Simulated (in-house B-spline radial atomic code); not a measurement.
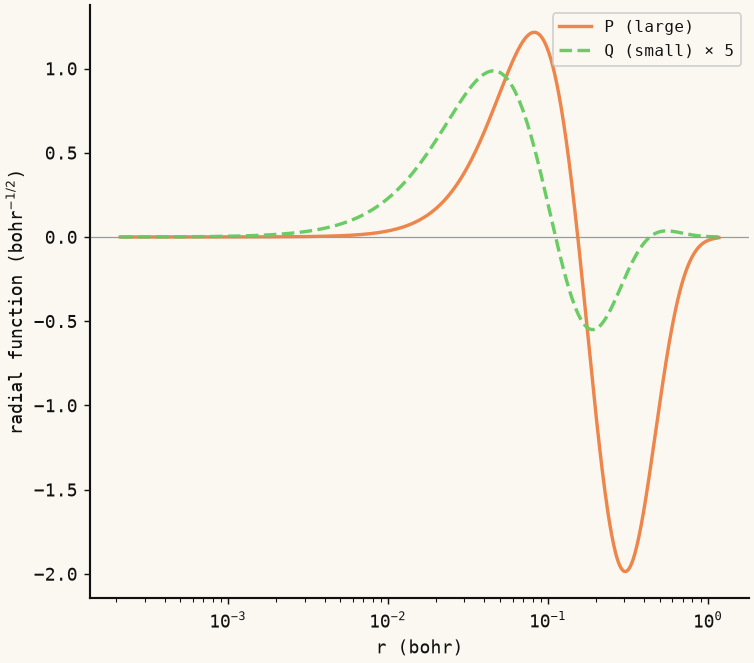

The americium ion Am³⁶⁺ in the configuration [Kr] 4d10 4f13 (open shells shared over both j by 2j + 1). Method: Dirac-Coulomb PBE, spherical fractional occupations, Fermi nucleus, basis-set limit; computed with an in-house B-spline radial code.

The plot shows the large and small radial components of one occupied spinor.

Which spinor (n, l, j) is it?

It is 4d3/2. The spinor has κ = 2: the large component has l = 2 and 1 radial node (r = 0.153 bohr), the small one has l = 1. The small component carries 0.34 % of the norm; ⟨r⟩ = 0.324 bohr and the eigenvalue is −1961 eV. The nodes of P give n − l − 1 and its extent picks the shell; Q has as many nodes as P for κ < 0 and one more for κ > 0.

Time and hardware: the run behind this took 1.1 s on one thread (processor not recorded).
